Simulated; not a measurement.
**H-SiSi-Cl chair monolayer in a perpendicular field**

Aim: how the H-SiSi-Cl chair monolayer screens a field along its normal, and what the field does to its bands. A positive field points along +c.

Method: plane-wave DFT, PBEsol-D3(BJ), built-in PAW, in the first sound run; inputs show where later runs differ.

### 1. The starting structure

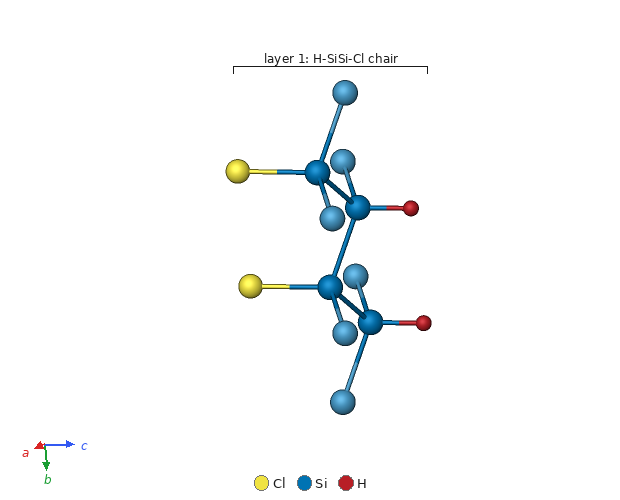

The starting structure, seen from the side, with the c axis across the page (chlorine yellow, silicon blue, hydrogen red). 1×2×1 cells are drawn. Some periodic images of atoms are drawn too.

The cell holds 4 atoms: 1 Cl, 2 Si and 1 H. Its edges and angles: a = 3.663 Å, b = 3.663 Å, c = 22.290 Å, α = 90.0°, β = 90.0°, γ = 120.0°. Vacuum lies along c.

### 2. Relaxation

The starting cell is a guess, so the in-plane lattice and the atoms are relaxed first, with the slab cut off from its images along the normal. The program lengthens the vector along the normal by itself, so c and the volume that it reports differ from the typed ones.

File input.yaml:

```yaml
crystal:
  lattice:
    - [3.663, 0.0, 0.0]
    - [-1.8315, 3.1722510541, 0.0]
    - [0.0, 0.0, 22.29]
  atoms:
    - { symbol: Cl, position: [0.6666666667, 0.3333333333, 0.4037685061] }
    - { symbol: Si, position: [0.6666666667, 0.3333333333, 0.4993270525] }
    - { symbol: Si, position: [0.3333333333, 0.6666666667, 0.5325257963] }
    - { symbol: H, position: [0.3333333333, 0.6666666667, 0.5962314939] }
  periodic: [true, true, false]
kpoints:
  mp_grid: { grid: [12, 12, 1] }
hamiltonian:
  xc: pbesol
  dispersion: d3bj
scf:
  occupations: { method: fermi_dirac, width: 0.05 }
  convergence: { dr2_threshold: 1.0e-09 }
relax:
  f_tol: 0.004
  max_steps: 90
  cell: {}
output:
  write_potential: true
  write_density: true
  volumetric_format: npy
```

Command:

```console
$ dft run input.yaml --threads 2 --pin off --max-ram 3072MiB --backend cpu --events-out ev --progress --plain --runs-dir out
```

Numbers of over 12 decimals in the logs are rounded to 6 here.

What it wrote:

```text
Warning: crystal.periodic: the lattice vector that does not repeat stood 0.000° off the slab's normal, 22.290 Å along it as the deck builds it. The run solves the slab on a vector along the normal, 32.380 Å long, with every atom where it was (on the deck's vector they left 18.00 Å outside them, and the widest stretch free of ions among them is 2.13 Å). A fractional position that the run reports is one of the run's ce [...]
Warning: relax.cell: scf.convergence.dr2_threshold = 1e-9 eV is looser than the 1.95882452951e-10 eV advised for a relaxation that steers and ends on the stress (1e-10 eV for each atom of the cell: 4, times the square of relax.cell.stress_2d_tol = 0.05 N/m over 14.3 Å (the atoms' height at the walk's start and 5 Å past either face), 3.499e-2 GPa, over a crystal's default 0.05). What an SCF threshold leaves in a stress goes as its square root, and in the free energy as the threshold itself, and one threshold admits the most on a small cell: [figures from the program's tests cut] Set scf.convergence.dr2_threshold to 1.95882452951e-10 eV or tighter. [rest of the remark cut]
crystal.periodic: the lattice vector that does not repeat stood 0.000° off the slab's normal, 22.290 Å along it as the deck builds it. The run solves the slab on a vector along the normal, 32.380 Å long, with every atom where it was (on the deck's vector they left 18.00 Å outside them, and the widest stretch free of ions among them is 2.13 Å). A fractional position that the run reports is one of the run's cell, which [...]
Engine: dft, x86_64-unknown-linux-gnu
Pseudopotentials: kind: paw
Pseudopotential: Cl, paw, valence charge 7, recommended cutoff 420 eV (normal), Cl.paw
Pseudopotential: Si, paw, valence charge 4, recommended cutoff 420 eV (normal), Si.paw
Pseudopotential: H, paw, valence charge 1, recommended cutoff 420 eV (normal), H.paw
Functional definition: PBEsol
  exchange = pbesol_x
  correlation = pbesol_c
Crystal: 4 atoms, lattice volume = 376.254 Å³
Basis set: ecut = 420 eV, 7297 PW (Γ), exchange–correlation on 50×50×450 points (8 copies of the dense FFT grid, shifted against one another)
Bands: 12, of which v1, the nominal top of the filled ones, is band 8 counted from 1 (7 counted from 0)
Symmetry: 6 space group operations
Space group: P3m1 (ITA 156), of the structure as read, at distance tolerance 7.2e-5 Å
k-points: 19 of 144 (time reversal used)
Non-local potential: Cl, projectors of the file, l = 0: 2, l = 1: 2, l = 2: 2
Non-local potential: Si, projectors of the file, l = 0: 2, l = 1: 2, l = 2: 2
Non-local potential: H, projectors of the file, l = 0: 2, l = 1: 1
PAW form: soft (Blöchl's): semilocal exchange-correlation on the pseudo side does not see the compensation charge
PAW frozen core: Cl, regenerated for the run's functional, and the local potential with it (the file was generated under x = pbe(κ = 0.804, μ = 0.219515), c = pbe(β = 0.066725))
PAW frozen core: Si, regenerated for the run's functional, and the local potential with it (the file was generated under x = pbe(κ = 0.804, μ = 0.219515), c = pbe(β = 0.066725))
PAW one-centre angular grid: Cl, 110 points (default); XC on 64 Gauss nodes
PAW one-centre angular grid: Si, 110 points (default); XC on 64 Gauss nodes
PAW one-centre angular grid: H, 110 points (default); XC on 64 Gauss nodes
Initial density: superposition of atomic densities (neutral atoms: chi_scale 0, normalization atom), corrected by the library's trained network
Initial wavefunctions: pseudopotential atomic-orbital guess
Functional: x = pbesol(κ = 0.804, μ = 0.123457), c = pbesol(β = 0.046)
SCF iter   1: F=—  HF=-2320.701775 eV  |F-HF|=—  |Δ(HF+E_count)|=         —  Δρ=2.17e-3  dr2=9.33e-2  ethr=1.77e-3  ⟨swp⟩=12.5  Hψ=2623  notcnv=0
preconditioner: auto → none  [insulator: Δε(μ)=1.668 eV  Ē_g=9.610 eV  σ=0.050 eV  W_gap=1.00  n_scr=16 (ndim 8)  ℏωp=7.7 eV  f_vac=0.767  D(μ)=0.00/eV (n_scr^D=0)  ε∞_Penn≈1.6]
SCF iter   2: F=—  HF=-2320.739499 eV  |F-HF|=—  |Δ(HF+E_count)|=   3.77e-2  Δρ=3.17e-3  dr2=3.25e-1  ethr=5.83e-4  ⟨swp⟩=5.1  Hψ=706  notcnv=0  recentre
SCF iter   3: F=—  HF=-2320.687380 eV  |F-HF|=—  |Δ(HF+E_count)|=   5.21e-2  Δρ=7.72e-4  dr2=3.83e-3  ethr=5.83e-4  ⟨swp⟩=4.5  Hψ=540  notcnv=0
SCF iter   4: F=—  HF=-2320.687364 eV  |F-HF|=—  |Δ(HF+E_count)|=   1.61e-5  Δρ=1.79e-4  dr2=1.62e-4  ethr=2.39e-5  ⟨swp⟩=2.5  Hψ=587  notcnv=0
SCF iter   5: F=—  HF=-2320.687497 eV  |F-HF|=—  |Δ(HF+E_count)|=   1.32e-4  Δρ=5.99e-5  dr2=2.32e-5  ethr=1.01e-6  ⟨swp⟩=3.2  Hψ=515  notcnv=0
SCF iter   6: F=—  HF=-2320.687475 eV  |F-HF|=—  |Δ(HF+E_count)|=   2.21e-5  Δρ=2.88e-5  dr2=3.04e-6  ethr=1.45e-7  ⟨swp⟩=2.3  Hψ=348  notcnv=0
SCF iter   7: F=—  HF=-2320.687479 eV  |F-HF|=—  |Δ(HF+E_count)|=   4.41e-6  Δρ=5.83e-6  dr2=1.52e-7  ethr=1.90e-8  ⟨swp⟩=2.7  Hψ=457  notcnv=0
SCF iter   8: F=—  HF=-2320.687472 eV  |F-HF|=—  |Δ(HF+E_count)|=   6.70e-6  Δρ=1.60e-6  dr2=8.74e-9  ethr=9.48e-10  ⟨swp⟩=3.1  Hψ=468  notcnv=0
SCF iter   9: F=-2320.687472 eV  HF=-2320.687472 eV  |F-HF|=9.35e-10  |Δ(HF+E_count)|=   1.08e-8  Δρ=4.22e-7  dr2=5.76e-10  ethr=6.25e-12  ⟨swp⟩=11.7  Hψ=1817  notcnv=0
SCF 1 converged in 9 iterations: F = -2320.687472 eV  dr2 = 5.76e-10
  greatest PAW one-centre occupation: 0.908 electrons in one spin orbital (limit 2), on the Cl atom at site 0 (counted from 0), in its partial waves of l = 0
relax step   1: F+E_penalty+E_count = -2320.68747230 eV  Δ(F+E_penalty+E_count) = +0.000e0 eV  max|allowed force component| = 1.888e0 eV/Å  Δτ_max = 0.0000 Å  P = +5.644 N/m  Ω = 376.254 Å³  fix = [c, alpha, beta]  reactions: c +0.000 N/m  (9 SCF iters, accepted)
Crystal: 4 atoms, lattice volume = 397.758 Å³
Basis set: ecut = 420 eV, 7813 PW (Γ), exchange–correlation on 50×50×450 points (8 copies of the dense FFT grid, shifted against one another)
Initial density: handed on by an earlier stage of this run
Initial wavefunctions: those handed on with the density
iter 1 solved again at ethr=2.05e-4 eV; its pass at ethr=3.10e-3 eV (dr2=3.28e-2 eV) is discarded
SCF iter   1: F=—  HF=-2320.953622 eV  |F-HF|=—  |Δ(HF+E_count)|=         —  Δρ=2.57e-3  dr2=3.31e-2  ethr=2.05e-4  ⟨swp⟩=2.0  Hψ=2493  notcnv=0
preconditioner: auto → none  [insulator: Δε(μ)=1.725 eV  Ē_g=9.754 eV  σ=0.050 eV  W_gap=1.00  n_scr=16 (ndim 8)  ℏωp=7.4 eV  f_vac=0.774  D(μ)=0.00/eV (n_scr^D=0)  ε∞_Penn≈1.6]
SCF iter   2: F=—  HF=-2320.944021 eV  |F-HF|=—  |Δ(HF+E_count)|=   9.60e-3  Δρ=1.05e-3  dr2=5.70e-3  ethr=2.05e-4  ⟨swp⟩=2.4  Hψ=415  notcnv=0
[...]
SCF iter   4: F=—  HF=-2320.989489 eV  |F-HF|=—  |Δ(HF+E_count)|=   1.23e-3  Δρ=1.27e-4  dr2=1.06e-4  ethr=2.15e-5  ⟨swp⟩=2.5  Hψ=360  notcnv=0
SCF iter   5: F=—  HF=-2320.989494 eV  |F-HF|=—  |Δ(HF+E_count)|=   5.94e-6  Δρ=5.22e-5  dr2=1.31e-5  ethr=6.60e-7  ⟨swp⟩=2.7  Hψ=441  notcnv=0
SCF iter   6: F=—  HF=-2320.989537 eV  |F-HF|=—  |Δ(HF+E_count)|=   4.21e-5  Δρ=2.26e-5  dr2=1.35e-6  ethr=8.17e-8  ⟨swp⟩=2.8  Hψ=420  notcnv=0
SCF iter   7: F=—  HF=-2320.989527 eV  |F-HF|=—  |Δ(HF+E_count)|=   9.12e-6  Δρ=3.57e-6  dr2=9.35e-8  ethr=8.44e-9  ⟨swp⟩=2.5  Hψ=403  notcnv=0
SCF iter   8: F=—  HF=-2320.989527 eV  |F-HF|=—  |Δ(HF+E_count)|=   9.94e-9  Δρ=9.41e-7  dr2=4.13e-9  ethr=5.85e-10  ⟨swp⟩=2.7  Hψ=438  notcnv=0
SCF iter   9: F=-2320.989527 eV  HF=-2320.989527 eV  |F-HF|=4.52e-10  |Δ(HF+E_count)|=   2.54e-9  Δρ=2.77e-7  dr2=6.76e-10  ethr=6.25e-12  ⟨swp⟩=11.5  Hψ=1776  notcnv=0
SCF 3 converged in 9 iterations: F = -2320.989527 eV  dr2 = 6.76e-10
relax step   3: F+E_penalty+E_count = -2320.98952748 eV  Δ(F+E_penalty+E_count) = -4.671e-2 eV  max|allowed force component| = 1.129e-1 eV/Å  Δτ_max = 0.0238 Å  P = +0.361 N/m  Ω = 412.158 Å³  energy of the carried Pulay correction = -1.855e-3 eV  fix = [c, alpha, beta]  reactions: c +0.000 N/m  (9 SCF iters, accepted)
[...]
relax step   4: F+E_penalty+E_count = -2320.99070404 eV  Δ(F+E_penalty+E_count) = -1.177e-3 eV  max|allowed force component| = 8.491e-2 eV/Å  Δτ_max = 0.0129 Å  P = +0.034 N/m  Ω = 416.869 Å³  energy of the carried Pulay correction = -2.086e-3 eV  fix = [c, alpha, beta]  reactions: c +0.000 N/m  (8 SCF iters, accepted)
[...]
relax step   5: F+E_penalty+E_count = -2320.99116461 eV  Δ(F+E_penalty+E_count) = -4.606e-4 eV  max|allowed force component| = 1.796e-2 eV/Å  Δτ_max = 0.0077 Å  P = -0.025 N/m  Ω = 416.579 Å³  energy of the carried Pulay correction = -2.072e-3 eV  fix = [c, alpha, beta]  reactions: c -0.000 N/m  (7 SCF iters, accepted)
[...]
relax step   6: F+E_penalty+E_count = -2320.99119001 eV  Δ(F+E_penalty+E_count) = -2.540e-5 eV  max|allowed force component| = 8.799e-4 eV/Å  Δτ_max = 0.0012 Å  P = -0.001 N/m  Ω = 416.418 Å³  energy of the carried Pulay correction = -2.064e-3 eV  fix = [c, alpha, beta]  reactions: c -0.000 N/m  (7 SCF iters, accepted)
Basis set: ecut = 420 eV, 8173 PW (Γ), exchange–correlation on 54×54×450 points (8 copies of the dense FFT grid, shifted against one another)
Initial wavefunctions: pseudopotential atomic-orbital guess (no wavefunctions were taken with the density)
iter 1 solved again at ethr=1.35e-6 eV; its pass at ethr=3.10e-3 eV (dr2=2.16e-4 eV) is discarded
SCF iter   1: F=—  HF=-2320.993236 eV  |F-HF|=—  |Δ(HF+E_count)|=         —  Δρ=1.00e-4  dr2=3.13e-6  ethr=1.35e-6  ⟨swp⟩=4.4  Hψ=3426  notcnv=0
preconditioner: auto → none  [insulator: Δε(μ)=1.783 eV  Ē_g=8.331 eV  σ=0.050 eV  W_gap=1.00  n_scr=16 (ndim 8)  ℏωp=6.8 eV  f_vac=0.772  D(μ)=0.00/eV (n_scr^D=0)  ε∞_Penn≈1.7]
SCF iter   2: F=—  HF=-2320.994185 eV  |F-HF|=—  |Δ(HF+E_count)|=   9.48e-4  Δρ=5.02e-5  dr2=1.38e-6  ethr=1.96e-8  ⟨swp⟩=3.1  Hψ=475  notcnv=0
SCF iter   3: F=—  HF=-2320.994541 eV  |F-HF|=—  |Δ(HF+E_count)|=   3.56e-4  Δρ=2.30e-5  dr2=3.53e-6  ethr=8.63e-9  ⟨swp⟩=2.5  Hψ=388  notcnv=0  recentre
SCF iter   4: F=—  HF=-2320.994640 eV  |F-HF|=—  |Δ(HF+E_count)|=   9.90e-5  Δρ=3.66e-6  dr2=7.02e-8  ethr=8.63e-9  ⟨swp⟩=2.4  Hψ=327  notcnv=0
SCF iter   5: F=—  HF=-2320.994645 eV  |F-HF|=—  |Δ(HF+E_count)|=   4.45e-6  Δρ=9.93e-7  dr2=3.21e-9  ethr=4.39e-10  ⟨swp⟩=3.1  Hψ=434  notcnv=0
SCF iter   6: F=-2320.994645 eV  HF=-2320.994645 eV  |F-HF|=3.01e-8  |Δ(HF+E_count)|=   2.10e-7  Δρ=4.21e-7  dr2=4.51e-10  ethr=6.25e-12  ⟨swp⟩=14.9  Hψ=2054  notcnv=0
SCF 7 converged in 6 iterations: F = -2320.994645 eV  dr2 = 4.51e-10
relax step   7: F+E_penalty+E_count = -2320.99464484 eV  Δ(F+E_penalty+E_count) = -3.455e-3 eV  max|allowed force component| = 2.112e-3 eV/Å  Δτ_max = 0.0000 Å  P = +0.039 N/m  Ω = 416.418 Å³  fix = [c, alpha, beta]  reactions: c +0.000 N/m  stress off target by 3.94e-2 N/m on what of the cell is left free  SCF on the basis re-selected at this cell (its energy is not comparable with the rows above)  (6 SCF iters)
basis re-selected at this cell: Δ(F+E_penalty+E_count) = -3.455e-3 eV, ΔP = +0.040 N/m vs the last step (what re-selecting the basis moved, of the pressure what is left beyond the Pulay correction that the steps carried, after the strain that the cell walked since its last selection, with what the two solves' SCF thresholds leave and, on support functions, any second-order correction that the steps lacked; it is no measure of the basis error at this ecutwfc). The dense FFT grid was sized anew with the basis: this SCF ran on 27×27×225 points, the steps before it on 25×25×225, so part of this shift can come from that change (see relax.cell in the input reference). [rest of the remark cut]
WARN: The output density's exchange-correlation potential varies sharply where the density is thin. Do not read a vacuum level from v_tot or v_xc, or from such a field of the output density. On a cell that repeats whose density bears no net charge and no dipole along the vacuum's axis use v_es (v_loc + v_h of the components); under efield.dipole_correction with no amplitude use v_es + v_field, which holds any externa [...]
SCF converged after 6 iterations
Free energy (F): -2320.994645 eV
Harris-Foulkes:  -2320.994645 eV  (|F-HF|=3.01e-8)
Internal energy: -2320.994645 eV  (E = F + TS)
E sigma→0 (E₀):  -2320.994645 eV
Fermi energy:    -4.494157 eV
--- Per-component energies (eV) ---
  E_band       = -176.249082
  E_kinetic    = 254.727296
  E_local      = -11846.158086  (includes V_loc(G=0)·N_el)
  E_nonlocal   = 82.520533
  E_hartree    = 5780.341269
  E_xc         = -223.216993
  E_vxc        = -225.179343  (∫ρ·V_xc dr)
  E_paw        = -1640.183873  (= ΣΔE_a)
  E_vpaw       = -2.840869  (= ΣTr[D̂ρ^β])
  E_aug_tail   = -0.001069  (compensation charges beyond the density's cutoff)
  E_ewald      = 5271.231134
  E_disp       = -0.396411  (pairwise vdW)
  E_core_change = 0.141553  (= ΣΔE_core)
  E_smearing   = -0.000000  (= −TS)
  E_closure    = -0.000000  (closes the sum)
  Σ components = -2320.994645   (vs F -2320.994645, Δ=0.00e0)
--- Forces (eV/Å), atoms counted from 1 ---
  atom   1  Cl     0.00000000     0.00000000    -0.00013890
  atom   2  Si     0.00000000     0.00000000     0.00062250
  atom   3  Si     0.00000000     0.00000000     0.00163957
  atom   4  H     -0.00000000     0.00000000    -0.00210864
  max |Σ_I F_I| component: 1.45e-5 eV/Å
--- 2D stress c σ (N/m, compression-positive) ---
        0.039432       0.000000      -0.000000
        0.000000       0.039432      -0.000000
       -0.000000      -0.000000       0.000000
  P = ½ c Tr σ = 0.0394 N/m
--- Band table (eV; the first three rows and the last of 19) ---
  k-point 0: bands = [... 4 lower, -7.7811, -7.7811, -5.3617, -5.3617, -3.5530, -1.6913, -1.6913, -1.6215]
  k-point 1: bands = [... 4 lower, -7.9383, -7.8201, -5.9109, -5.4938, -3.1910, -1.8140, -1.4023, -1.3566]
  k-point 2: bands = [... 4 lower, -8.3609, -7.9257, -6.7715, -5.7851, -2.9596, -1.9262, -0.7531, -0.6669]
  k-point 18: bands = [... 4 lower, -9.3662, -9.3018, -7.8004, -7.6135, -1.9070, -1.1685, -0.2949, 1.1015]
  the weakly bound empty levels are not read free of the cell's end (no_gap_told)
--- Relaxed structure (6 steps of the walk, 6 accepted, 1 SCFs on fresh bases) ---
  F+E_penalty+E_count = -2320.99464484 eV   max|allowed force component| = 2.112e-3 eV/Å   (the final SCF, on the basis selected at the relaxed cell)
  cell:  # Å, volume = 416.4176 Å³
    - [3.853548, 0, 0]
    - [-1.926774, 3.337271, 0]
    - [0, 0, 32.379999996124]
  atoms:
    - { symbol: Cl, position: [0.666667, 0.333333, 0.278959] }
    - { symbol: Si, position: [0.666667, 0.333333, 0.342633] }
    - { symbol: Si, position: [0.333333, 0.666667, 0.365280] }
    - { symbol: H, position: [0.333333, 0.666667, 0.411831] }
```

It took 26 s on 2 threads of AMD EPYC 9R45, shared host; peak memory 0.61 GiB; 38 s of CPU time.

Relaxation path:

| step | energy less that of the first step (eV) | largest force component (eV/Å) | volume (Å³) |
| --- | --- | --- | --- |
| 1 | 0.0000 | 1.8875 | 376.25 |
| 2 | -0.2553 | 0.5880 | 397.76 |
| 3 | -0.3021 | 0.1129 | 412.16 |
| 4 | -0.3032 | 0.0849 | 416.87 |
| 5 | -0.3037 | 0.0180 | 416.58 |
| 6 | -0.3037 | 0.0009 | 416.42 |
| 7* | -0.3072 | 0.0021 | 416.42 |

Relaxation steps marked * repeat the geometry before them on a plane-wave basis chosen anew for their cell, so energy and pressure can jump there.

Forces are held to the 6 operations that the run works with; a distortion that breaks them can't arise in this run.

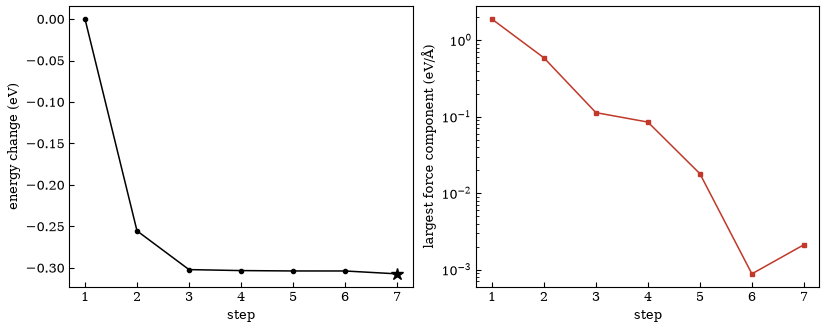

Energy and largest force along the relaxation. Stars mark steps on a basis chosen anew.

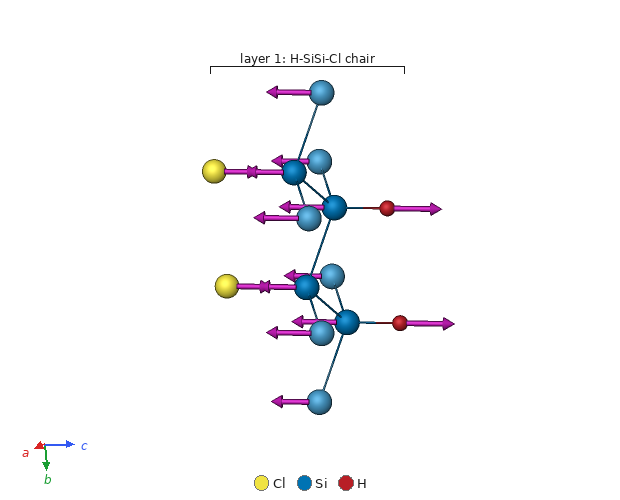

Displacements in the relaxation, exaggerated, measured against the changing cell; the longest in the cell stands for 0.05 Å. 1×2×1 cells are drawn. Some periodic images of atoms are drawn too.

```csv
cell as run,before,after,change
a (Å),3.663,3.854,+5.2 %
b (Å),3.663,3.854,+5.2 %
```

The atoms that moved most (Å, along periodic axes as changes of fractional coordinates times the final cell, across vacuum about the mean position):

```
atom     dx     dy      dz  length
  H4  0.000  0.000   0.045   0.045
 Si3  0.000  0.000  -0.042   0.042
 Si2  0.000  0.000  -0.036   0.036
 Cl1  0.000  0.000   0.033   0.033
```

The relaxed structure:

```cif
data_structure
_symmetry_space_group_name_H-M 'P 1'
_symmetry_Int_Tables_number 1
_cell_length_a 3.8535
_cell_length_b 3.8535
_cell_length_c 32.3800
_cell_angle_alpha 90.000
_cell_angle_beta 90.000
_cell_angle_gamma 120.000
_cell_volume 416.42
loop_
_atom_site_label
_atom_site_type_symbol
_atom_site_fract_x
_atom_site_fract_y
_atom_site_fract_z
_atom_site_occupancy
Cl1 Cl 0.66667 0.33333 0.27896 1
Si2 Si 0.66667 0.33333 0.34263 1
Si3 Si 0.33333 0.66667 0.36528 1
H4 H 0.33333 0.66667 0.41183 1
```

The lattice constant a goes from 3.663 to 3.854 Å.

(Continued in part 2 of 4.)

[Logs are printed without paths, hosts, clocks, repeated set-up lines and the standing remarks that a program may print on its own settings, such as how far it seeks lower states.]

[Hosts, paths, dates, database ids (printed as entryN), source tags and the programs' standing remarks are cut or masked in the printed files.]

[Maps of the electrostatic potential energy from the program leave out the sawtooth potential of an applied field or a dipole correction, so their vacuum need not be flat; planar profiles and work functions include it.]
